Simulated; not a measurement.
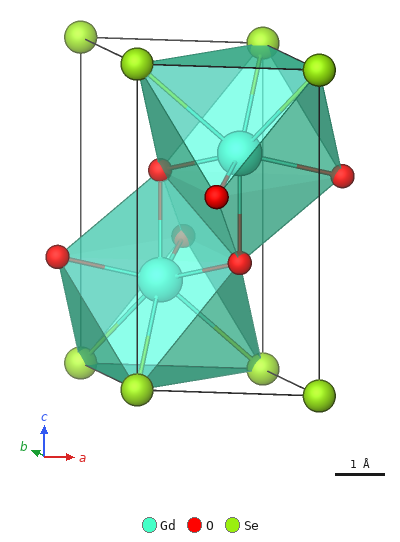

Fig. 1: The input geometry (polyhedral view of the cell of the calculation, seen slightly off an axis; polyhedra are completed across the faces of the cell). An atom can appear more than once, as a periodic image.

## Run report: Gd2SeO2, geometry relaxation (part 1 of 2)

- system: Gd2SeO2 (P-3m1, 5 atoms in the cell)
- method: DFT PBEsol, scalar-relativistic, plane waves, PAW, spin-polarised

The structure was built on a prototype by a generator; it need not be a known phase. Figures and captions count atoms from 1; the log counts them from 0 in places.

Output
```
Gd: projections on atomic orbitals take those of the free atom [Kr 4d10] 4f7 5s2 5p6 5d1 6s2, of charge +0.00 (hamiltonian.pseudopotentials.projection_atoms); the dataset's partial waves leave at most 2.5e-4 of an orbital's norm unspanned inside its sphere
Engine: dft, aarch64-unknown-linux-gnu
Pseudopotentials: kind: paw
Pseudopotential: Gd, paw, valence charge 18, recommended cutoff 420 eV (normal), Gd.paw
Pseudopotential: O, paw, valence charge 6, recommended cutoff 420 eV (normal), O.paw
Pseudopotential: Se, paw, valence charge 16, recommended cutoff 420 eV (normal), Se.paw
Functional definition: PBEsol
  exchange = pbesol_x
  correlation = pbesol_c
Crystal: 5 atoms, lattice volume = 87.584 Å³
Basis set: ecut = 420 eV, 1727 PW (Γ), exchange–correlation on 54×54×96 points (8 copies of the dense FFT grid, shifted against one another)
Bands: 48, of which v1, the nominal top of the filled ones, is band 32 counted from 1 (31 counted from 0)
Symmetry: 12 space group operations
Space group: P-3m1 (ITA 164), of the structure as read, at distance tolerance 4.4e-5 Å
Magnetic group: BNS 164.85 (UNI 1315), of the structure as read, at distance tolerance 4.4e-5 Å
k-points: 43 of 324
Non-local potential: Gd, projectors of the file, l = 0: 3, l = 1: 2, l = 2: 2, l = 3: 3
Non-local potential: O, projectors of the file, l = 0: 2, l = 1: 2, l = 2: 1
Non-local potential: Se, projectors of the file, l = 0: 2, l = 1: 2, l = 2: 3, l = 3: 1
PAW form: soft (Blöchl's): semilocal exchange-correlation on the pseudo side does not see the compensation charge
PAW frozen core: Gd, regenerated for the run's functional, and the local potential with it (the file was generated under x = pbe(κ = 0.804, μ = 0.2195149727645171), c = pbe(β = 0.06672455060314922))
PAW frozen core: O, regenerated for the run's functional, and the local potential with it (the file was generated under x = pbe(κ = 0.804, μ = 0.2195149727645171), c = pbe(β = 0.06672455060314922))
PAW frozen core: Se, regenerated for the run's functional, and the local potential with it (the file was generated under x = pbe(κ = 0.804, μ = 0.2195149727645171), c = pbe(β = 0.06672455060314922))
PAW one-centre angular grid: Gd, 590 points (default); XC on 64 Gauss nodes
PAW one-centre angular grid: O, 110 points (default); XC on 64 Gauss nodes
PAW one-centre angular grid: Se, 590 points (default); XC on 64 Gauss nodes
Initial density: superposition of atomic densities (chi_scale 0.1, normalization cell, long waves kept (reshape's long-wave potential 0.20 eV rms))
Starting moments: Σ|m| = 14.92 μB on 2 of 5 sites
Initial wavefunctions: pseudopotential atomic-orbital guess
Functional: x = pbesol(κ = 0.804, μ = 0.12345679012345678), c = pbesol(β = 0.046)
SCF iter   1: F=—  HF=-25007.517155 eV  |F-HF|=—  |Δ(HF+E_count)|=         —  Δρ=2.12e-1 (↑2.12e-1 ↓1.70e-1)  dr2=1.53e1  dr2_m=2.67e1  M=13.751 μB ∫|m|=13.754 μB  β_m=1.00  ethr=3.10e-3  ⟨swp⟩=5.8  Hψ=14756  notcnv=0
preconditioner: auto → Kerker (q_TF=auto, 2.589 Å⁻¹)  [metal: Δε(μ)=0.004 eV  Ē_g=11.648 eV  σ=0.020 eV  W_gap=0.13  n_scr=22 (ndim 8)  ℏωp=28.1 eV  f_vac=0.000  D(μ)=14.76/eV (n_scr^D=244)]
spin=Collinear: Kerker preconditioning applied to the charge; magnetization (m = ρ↑ − ρ↓) channel mixes plain (no charge-response kernel on spin).
SCF iter   2: F=—  HF=-25005.162363 eV  |F-HF|=—  |Δ(HF+E_count)|=    2.35e0  Δρ=7.91e-2 (↑4.70e-2 ↓7.91e-2)  dr2=1.58e0  dr2_m=2.90e0  M=14.000 μB ∫|m|=14.001 μB  β_m=1.00  ethr=3.10e-3  ⟨swp⟩=3.7  Hψ=9421  notcnv=0  defer=415
preconditioner: auto → Resta (q_TF=auto, 2.589 Å⁻¹)  ε∞=6.4  [insulator: Δε(μ)=1.372 eV  Ē_g=12.083 eV  σ=0.020 eV  W_gap=1.00  n_scr=22 (ndim 8)  ℏωp=28.1 eV  f_vac=0.000  D(μ)=0.00/eV (n_scr^D=0)  ε∞_Penn≈6.4]
spin=Collinear: Resta preconditioning applied to the charge; magnetization (m = ρ↑ − ρ↓) channel mixes plain (no charge-response kernel on spin).
SCF iter   3: F=—  HF=-25005.909256 eV  |F-HF|=—  |Δ(HF+E_count)|=   7.47e-1  Δρ=1.64e-2 (↑1.52e-2 ↓1.64e-2)  dr2=7.39e-1  dr2_m=1.47e-2  M=14.000 μB ∫|m|=14.001 μB  β_m=1.00  ethr=2.46e-3  ⟨swp⟩=2.8  Hψ=7323  notcnv=0  defer=411
SCF iter   4: F=—  HF=-25009.243659 eV  |F-HF|=—  |Δ(HF+E_count)|=    3.33e0  Δρ=5.58e-3 (↑5.58e-3 ↓4.17e-3)  dr2=1.31e-1  dr2_m=1.62e-3  M=14.000 μB ∫|m|=14.001 μB  β_m=1.00  ethr=1.16e-3  ⟨swp⟩=3.0  Hψ=8316  notcnv=0  defer=415
SCF iter   5: F=—  HF=-25010.896088 eV  |F-HF|=—  |Δ(HF+E_count)|=    1.65e0  Δρ=5.42e-3 (↑3.90e-3 ↓5.42e-3)  dr2=5.58e-2  dr2_m=7.83e-3  M=14.000 μB ∫|m|=14.001 μB  β_m=1.00  ethr=2.05e-4  ⟨swp⟩=3.2  Hψ=8628  notcnv=0  defer=428
SCF iter   6: F=—  HF=-25011.595892 eV  |F-HF|=—  |Δ(HF+E_count)|=   7.00e-1  Δρ=2.48e-3 (↑2.48e-3 ↓1.61e-3)  dr2=1.75e-2  dr2_m=4.31e-4  M=14.000 μB ∫|m|=14.003 μB  β_m=0.30  ethr=8.72e-5  ⟨swp⟩=2.6  Hψ=8138  notcnv=0  defer=429
SCF iter   7: F=—  HF=-25011.994420 eV  |F-HF|=—  |Δ(HF+E_count)|=   3.99e-1  Δρ=1.83e-3 (↑1.16e-3 ↓1.83e-3)  dr2=5.12e-3  dr2_m=3.02e-4  M=14.000 μB ∫|m|=14.001 μB  β_m=0.30  ethr=2.74e-5  ⟨swp⟩=3.0  Hψ=7201  notcnv=0  defer=429
Mixer restart at iter 7: flushing history
spin-set hold released at iteration 7 (site moments contracting): the magnetisation degrees of freedom join the quasi-Newton model from the next iteration; the mixer history was flushed
SCF iter   8: F=—  HF=-25012.190619 eV  |F-HF|=—  |Δ(HF+E_count)|=   1.96e-1  Δρ=1.14e-3 (↑6.51e-4 ↓1.14e-3)  dr2=1.20e-3  dr2_m=3.50e-4  M=14.000 μB ∫|m|=14.002 μB  β_m=0.64  ethr=8.01e-6  ⟨swp⟩=2.5  Hψ=8060  notcnv=0  defer=428
SCF iter   9: F=—  HF=-25012.390053 eV  |F-HF|=—  |Δ(HF+E_count)|=   1.99e-1  Δρ=1.44e-3 (↑1.08e-3 ↓1.44e-3)  dr2=4.34e-3  dr2_m=1.02e-4  M=14.000 μB ∫|m|=14.003 μB  β_m=0.53  ethr=1.88e-6  ⟨swp⟩=3.7  Hψ=9795  notcnv=0  defer=428
SCF iter  10: F=—  HF=-25012.388343 eV  |F-HF|=—  |Δ(HF+E_count)|=   1.71e-3  Δρ=4.06e-4 (↑4.06e-4 ↓2.92e-4)  dr2=1.69e-4  dr2_m=7.76e-5  M=14.000 μB ∫|m|=14.005 μB  β_m=0.73  ethr=1.88e-6  ⟨swp⟩=2.7  Hψ=7744  notcnv=0  defer=428
SCF iter  11: F=—  HF=-25012.388380 eV  |F-HF|=—  |Δ(HF+E_count)|=   3.64e-5  Δρ=1.43e-4 (↑1.43e-4 ↓1.27e-4)  dr2=4.15e-5  dr2_m=9.36e-6  M=14.000 μB ∫|m|=14.005 μB  β_m=0.86  ethr=2.65e-7  ⟨swp⟩=2.1  Hψ=5336  notcnv=0  defer=428
SCF iter  12: F=—  HF=-25012.388335 eV  |F-HF|=—  |Δ(HF+E_count)|=   4.45e-5  Δρ=3.06e-5 (↑2.57e-5 ↓3.06e-5)  dr2=6.10e-6  dr2_m=7.26e-8  M=14.000 μB ∫|m|=14.005 μB  β_m=0.93  ethr=6.48e-8  ⟨swp⟩=2.0  Hψ=5872  notcnv=0  defer=428
SCF iter  13: F=—  HF=-25012.388338 eV  |F-HF|=—  |Δ(HF+E_count)|=   3.15e-6  Δρ=1.08e-5 (↑1.05e-5 ↓1.08e-5)  dr2=6.93e-7  dr2_m=5.12e-10  M=14.000 μB ∫|m|=14.006 μB  β_m=0.80  ethr=9.52e-9  ⟨swp⟩=2.0  Hψ=6452  notcnv=0  defer=428
SCF iter  14: F=—  HF=-25012.388338 eV  |F-HF|=—  |Δ(HF+E_count)|=   6.01e-7  Δρ=5.63e-6 (↑5.63e-6 ↓5.04e-6)  dr2=1.42e-7  dr2_m=3.23e-9  M=14.000 μB ∫|m|=14.006 μB  β_m=0.83  ethr=1.08e-9  ⟨swp⟩=2.1  Hψ=6459  notcnv=0  defer=428
SCF iter  15: F=-25012.388338 eV  HF=-25012.388338 eV  |F-HF|=1.88e-9  |Δ(HF+E_count)|=   3.64e-8  Δρ=2.88e-6 (↑1.65e-6 ↓2.88e-6)  dr2=1.73e-8  dr2_m=1.30e-9  M=14.000 μB ∫|m|=14.006 μB  ethr=1.56e-10  ⟨swp⟩=16.4  Hψ=28557  notcnv=0
SCF 1 converged in 15 iterations: F = -25012.388338 eV  dr2 = 1.73e-8
  greatest PAW one-centre occupation: 1.000 electrons in one spin orbital (limit 2), on the Se atom at site 4 (counted from 0), in its partial waves of l = 2
relax step   1: F+E_penalty+E_count = -25012.38833763 eV  Δ(F+E_penalty+E_count) = +0.000e0 eV  max|allowed force component| = 1.718e-2 eV/Å  Δτ_max = 0.0000 Å  P = -0.058 GPa  Ω = 87.584 Å³  (15 SCF iters, dr2 threshold 1.00e-7 eV, accepted)
Crystal: 5 atoms, lattice volume = 87.544 Å³
Initial density: handed on by an earlier stage of this run
Starting moments: Σ|m| = 14.92 μB on 2 of 5 sites; this step starts from the density that it was given
Initial wavefunctions: those handed on with the density
iter 1 solved again at ethr=6.53e-8 eV; its pass at ethr=3.10e-3 eV (dr2=4.18e-5 eV) is discarded
SCF iter   1: F=—  HF=-25012.388230 eV  |F-HF|=—  |Δ(HF+E_count)|=         —  Δρ=1.00e-3 (↑8.63e-4 ↓1.00e-3)  dr2=4.36e-5  dr2_m=6.86e-4  M=14.000 μB ∫|m|=14.006 μB  β_m=0.30  ethr=6.53e-8  ⟨swp⟩=2.1  Hψ=18265  notcnv=0
preconditioner: auto → Resta (q_TF=auto, 2.590 Å⁻¹)  ε∞=6.0  [insulator: Δε(μ)=1.269 eV  Ē_g=12.580 eV  σ=0.020 eV  W_gap=1.00  n_scr=22 (ndim 8)  ℏωp=28.1 eV  f_vac=0.031  D(μ)=0.00/eV (n_scr^D=0)  ε∞_Penn≈6.0]
spin=Collinear: Resta preconditioning applied to the charge; magnetization (m = ρ↑ − ρ↓) channel mixes plain (no charge-response kernel on spin).
SCF iter   2: F=—  HF=-25012.388330 eV  |F-HF|=—  |Δ(HF+E_count)|=   1.00e-4  Δρ=7.19e-4 (↑6.21e-4 ↓7.19e-4)  dr2=1.57e-5  dr2_m=3.56e-4  M=14.000 μB ∫|m|=14.006 μB  β_m=0.65  ethr=6.53e-8  ⟨swp⟩=2.0  Hψ=5043  notcnv=0
SCF iter   3: F=—  HF=-25012.388447 eV  |F-HF|=—  |Δ(HF+E_count)|=   1.17e-4  Δρ=6.30e-5 (↑6.30e-5 ↓6.14e-5)  dr2=9.97e-6  dr2_m=3.71e-7  M=14.000 μB ∫|m|=14.006 μB  β_m=0.56  ethr=2.46e-8  ⟨swp⟩=2.0  Hψ=6448  notcnv=0
SCF iter   4: F=—  HF=-25012.388445 eV  |F-HF|=—  |Δ(HF+E_count)|=   2.05e-6  Δρ=1.16e-5 (↑6.79e-6 ↓1.16e-5)  dr2=1.20e-7  dr2_m=4.12e-8  M=14.000 μB ∫|m|=14.006 μB  β_m=0.68  ethr=1.56e-8  ⟨swp⟩=2.0  Hψ=5700  notcnv=0
SCF iter   5: F=—  HF=-25012.388445 eV  |F-HF|=—  |Δ(HF+E_count)|=   8.80e-9  Δρ=4.66e-6 (↑3.98e-6 ↓4.66e-6)  dr2=4.35e-8  dr2_m=4.02e-9  M=14.000 μB ∫|m|=14.006 μB  β_m=0.66  ethr=5.28e-11  ⟨swp⟩=10.1  Hψ=27967  notcnv=0
SCF iter   6: F=-25012.388445 eV  HF=-25012.388445 eV  |F-HF|=1.67e-9  |Δ(HF+E_count)|=   3.56e-9  Δρ=1.71e-6 (↑1.71e-6 ↓1.56e-6)  dr2=8.92e-9  dr2_m=7.89e-10  M=14.000 μB ∫|m|=14.006 μB  ethr=5.28e-11  ⟨swp⟩=8.8  Hψ=24604  notcnv=0
SCF 2 converged in 6 iterations: F = -25012.388445 eV  dr2 = 8.92e-9
relax step   2: F+E_penalty+E_count = -25012.38844501 eV  Δ(F+E_penalty+E_count) = -1.074e-4 eV  max|allowed force component| = 2.873e-2 eV/Å  Δτ_max = 0.0014 Å  P = +0.024 GPa  Ω = 87.544 Å³  energy of the carried Pulay correction = +7.822e-5 eV  (6 SCF iters, dr2 threshold 3.38e-8 eV, accepted)
Crystal: 5 atoms, lattice volume = 87.538 Å³
iter 1 solved again at ethr=2.75e-8 eV; its pass at ethr=3.10e-3 eV (dr2=1.76e-5 eV) is discarded
SCF iter   1: F=—  HF=-25012.388388 eV  |F-HF|=—  |Δ(HF+E_count)|=         —  Δρ=7.00e-4 (↑5.99e-4 ↓7.00e-4)  dr2=1.89e-5  dr2_m=3.35e-4  M=14.000 μB ∫|m|=14.006 μB  β_m=0.30  ethr=2.75e-8  ⟨swp⟩=2.0  Hψ=16393  notcnv=0
preconditioner: auto → Resta (q_TF=auto, 2.590 Å⁻¹)  ε∞=6.0  [insulator: Δε(μ)=1.281 eV  Ē_g=12.579 eV  σ=0.020 eV  W_gap=1.00  n_scr=22 (ndim 8)  ℏωp=28.1 eV  f_vac=0.031  D(μ)=0.00/eV (n_scr^D=0)  ε∞_Penn≈6.0]
spin=Collinear: Resta preconditioning applied to the charge; magnetization (m = ρ↑ − ρ↓) channel mixes plain (no charge-response kernel on spin).
SCF iter   2: F=—  HF=-25012.388437 eV  |F-HF|=—  |Δ(HF+E_count)|=   4.85e-5  Δρ=5.03e-4 (↑4.31e-4 ↓5.03e-4)  dr2=7.66e-6  dr2_m=1.74e-4  M=14.000 μB ∫|m|=14.006 μB  β_m=0.65  ethr=2.75e-8  ⟨swp⟩=2.0  Hψ=4870  notcnv=0
SCF iter   3: F=—  HF=-25012.388494 eV  |F-HF|=—  |Δ(HF+E_count)|=   5.72e-5  Δρ=2.99e-5 (↑2.98e-5 ↓2.99e-5)  dr2=2.21e-6  dr2_m=1.02e-7  M=14.000 μB ∫|m|=14.006 μB  β_m=0.58  ethr=1.20e-8  ⟨swp⟩=2.0  Hψ=6448  notcnv=0
SCF iter   4: F=—  HF=-25012.388494 eV  |F-HF|=—  |Δ(HF+E_count)|=   4.59e-7  Δρ=7.32e-6 (↑3.81e-6 ↓7.32e-6)  dr2=3.74e-8  dr2_m=1.27e-8  M=14.000 μB ∫|m|=14.006 μB  β_m=0.72  ethr=8.06e-11  ⟨swp⟩=8.2  Hψ=28056  notcnv=0
SCF iter   5: F=-25012.388494 eV  HF=-25012.388494 eV  |F-HF|=3.06e-8  |Δ(HF+E_count)|=   9.90e-9  Δρ=2.67e-6 (↑2.67e-6 ↓2.63e-6)  dr2=1.87e-8  dr2_m=8.99e-10  M=14.000 μB ∫|m|=14.006 μB  ethr=5.85e-11  ⟨swp⟩=8.9  Hψ=25834  notcnv=0
SCF 3 converged in 5 iterations: F = -25012.388494 eV  dr2 = 1.87e-8
relax step   3: F+E_penalty+E_count = -25012.38849359 eV  Δ(F+E_penalty+E_count) = -4.857e-5 eV  max|allowed force component| = 6.801e-3 eV/Å  Δτ_max = 0.0010 Å  P = +0.011 GPa  Ω = 87.538 Å³  energy of the carried Pulay correction = +9.120e-5 eV  (5 SCF iters, dr2 threshold 5.16e-8 eV, accepted)
iter 1 solved again at ethr=2.58e-9 eV; its pass at ethr=3.10e-3 eV (dr2=1.65e-6 eV) is discarded
SCF iter   1: F=—  HF=-25012.388478 eV  |F-HF|=—  |Δ(HF+E_count)|=         —  Δρ=2.01e-4 (↑1.70e-4 ↓2.01e-4)  dr2=2.03e-6  dr2_m=2.72e-5  M=14.000 μB ∫|m|=14.006 μB  β_m=0.30  ethr=2.58e-9  ⟨swp⟩=2.4  Hψ=18081  notcnv=0
preconditioner: auto → Resta (q_TF=auto, 2.590 Å⁻¹)  ε∞=6.0  [insulator: Δε(μ)=1.279 eV  Ē_g=12.578 eV  σ=0.020 eV  W_gap=1.00  n_scr=22 (ndim 8)  ℏωp=28.1 eV  f_vac=0.031  D(μ)=0.00/eV (n_scr^D=0)  ε∞_Penn≈6.0]
spin=Collinear: Resta preconditioning applied to the charge; magnetization (m = ρ↑ − ρ↓) channel mixes plain (no charge-response kernel on spin).
SCF iter   2: F=—  HF=-25012.388482 eV  |F-HF|=—  |Δ(HF+E_count)|=   4.14e-6  Δρ=1.44e-4 (↑1.23e-4 ↓1.44e-4)  dr2=9.20e-7  dr2_m=1.42e-5  M=14.000 μB ∫|m|=14.006 μB  β_m=0.65  ethr=2.58e-9  ⟨swp⟩=2.0  Hψ=4905  notcnv=0
SCF iter   3: F=—  HF=-25012.388487 eV  |F-HF|=—  |Δ(HF+E_count)|=   4.93e-6  Δρ=1.31e-5 (↑1.31e-5 ↓1.31e-5)  dr2=4.83e-7  dr2_m=1.05e-8  M=14.000 μB ∫|m|=14.006 μB  β_m=0.54  ethr=1.44e-9  ⟨swp⟩=2.0  Hψ=6444  notcnv=0
SCF iter   4: F=—  HF=-25012.388486 eV  |F-HF|=—  |Δ(HF+E_count)|=   1.20e-7  Δρ=2.54e-6 (↑1.63e-6 ↓2.54e-6)  dr2=6.86e-9  dr2_m=1.83e-9  M=14.000 μB ∫|m|=14.006 μB  β_m=0.71  ethr=7.55e-10  ⟨swp⟩=2.0  Hψ=5680  notcnv=0
SCF iter   5: F=-25012.388486 eV  HF=-25012.388486 eV  |F-HF|=7.24e-10  |Δ(HF+E_count)|=  2.69e-10  Δρ=1.04e-6 (↑6.76e-7 ↓1.04e-6)  dr2=1.60e-9  dr2_m=1.57e-10  M=14.000 μB ∫|m|=14.006 μB  ethr=4.52e-12  ⟨swp⟩=8.2  Hψ=23233  notcnv=0
SCF 4 converged in 5 iterations: F = -25012.388486 eV  dr2 = 1.60e-9
relax step   4: F+E_penalty+E_count = -25012.38848644 eV  Δ(F+E_penalty+E_count) = +7.141e-6 eV  max|allowed force component| = 4.078e-4 eV/Å  Δτ_max = 0.0003 Å  P = -0.007 GPa  Ω = 87.544 Å³  energy of the carried Pulay correction = +7.892e-5 eV  (5 SCF iters, dr2 threshold 2.89e-9 eV, accepted)
Initial wavefunctions: pseudopotential atomic-orbital guess (no wavefunctions were taken with the density)
iter 1 solved again at ethr=5.15e-9 eV; its pass at ethr=3.10e-3 eV (dr2=3.30e-6 eV) is discarded
SCF iter   1: F=—  HF=-25012.388436 eV  |F-HF|=—  |Δ(HF+E_count)|=         —  Δρ=1.67e-6 (↑1.64e-6 ↓1.67e-6)  dr2=2.34e-9  dr2_m=1.93e-10  M=14.000 μB ∫|m|=14.006 μB  β_m=0.30  ethr=5.15e-9  ⟨swp⟩=4.1  Hψ=31538  notcnv=0
preconditioner: auto → Resta (q_TF=auto, 2.590 Å⁻¹)  ε∞=6.0  [insulator: Δε(μ)=1.279 eV  Ē_g=12.579 eV  σ=0.020 eV  W_gap=1.00  n_scr=22 (ndim 8)  ℏωp=28.1 eV  f_vac=0.031  D(μ)=0.00/eV (n_scr^D=0)  ε∞_Penn≈6.0]
spin=Collinear: Resta preconditioning applied to the charge; magnetization (m = ρ↑ − ρ↓) channel mixes plain (no charge-response kernel on spin).
SCF iter   2: F=—  HF=-25012.388436 eV  |F-HF|=—  |Δ(HF+E_count)|=   7.36e-8  Δρ=1.24e-6 (↑1.12e-6 ↓1.24e-6)  dr2=1.27e-9  dr2_m=1.30e-10  M=14.000 μB ∫|m|=14.006 μB  β_m=0.46  ethr=3.65e-12  ⟨swp⟩=2.9  Hψ=8239  notcnv=0
SCF iter   3: F=—  HF=-25012.388436 eV  |F-HF|=—  |Δ(HF+E_count)|=   1.40e-9  Δρ=5.83e-7 (↑5.83e-7 ↓5.61e-7)  dr2=4.07e-10  dr2_m=3.30e-11  M=14.000 μB ∫|m|=14.006 μB  β_m=0.57  ethr=1.98e-12  ⟨swp⟩=2.3  Hψ=5830  notcnv=0
SCF iter   4: F=-25012.388436 eV  HF=-25012.388436 eV  |F-HF|=2.91e-11  |Δ(HF+E_count)|=  4.29e-10  Δρ=1.17e-7 (↑1.03e-7 ↓1.17e-7)  dr2=4.61e-11  dr2_m=1.13e-12  M=14.000 μB ∫|m|=14.006 μB  ethr=1.00e-12  ⟨swp⟩=5.2  Hψ=20318  notcnv=0
SCF 5 converged in 4 iterations: F = -25012.388436 eV  dr2 = 4.61e-11
relax step   5: F+E_penalty+E_count = -25012.38843568 eV  Δ(F+E_penalty+E_count) = +5.076e-5 eV  max|allowed force component| = 3.776e-4 eV/Å  Δτ_max = 0.0000 Å  P = -0.008 GPa  Ω = 87.544 Å³  stress off target by 1.44e-2 GPa  SCF on the basis re-selected at this cell (its energy is not comparable with the rows above)  (4 SCF iters)
```

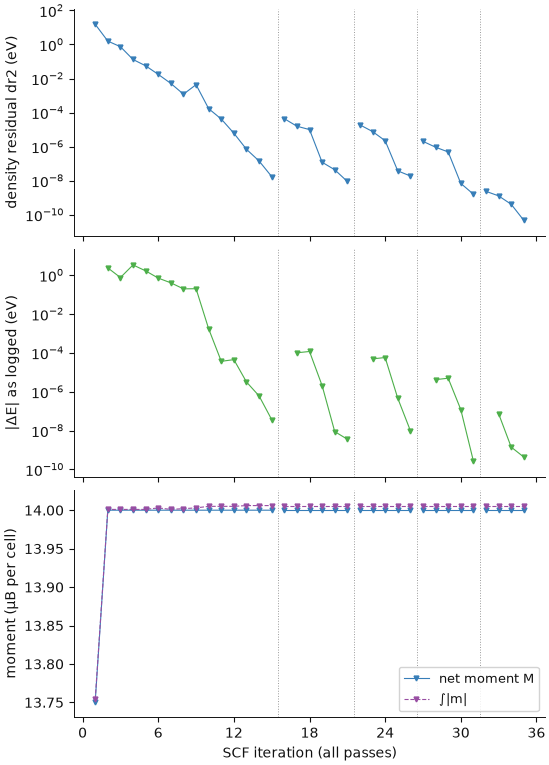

Fig. 2: Convergence of the self-consistent field: density residual dr2, size of the energy change and magnetic moment against the SCF iteration. The dotted lines part the SCF passes of the relaxation: geometry steps, rejected trials and re-solves on a re-selected basis. The 5 passes take 4 to 15 iterations each, 35 in all. The net moment goes from 13.8 to 14.0 μB per cell.

Timing: the PBEsol cell relaxation behind this (5 atoms in its input) took 17 s of wall time on 8 threads of Arm Neoverse V1, with a peak memory of 0.72 GiB. Command: `dft run input.yaml --threads 8 --pin off --max-ram 14336MiB --backend cpu --events-out ev --progress --plain --runs-dir out`. The host was shared, so the time is rough. The program was a development build.
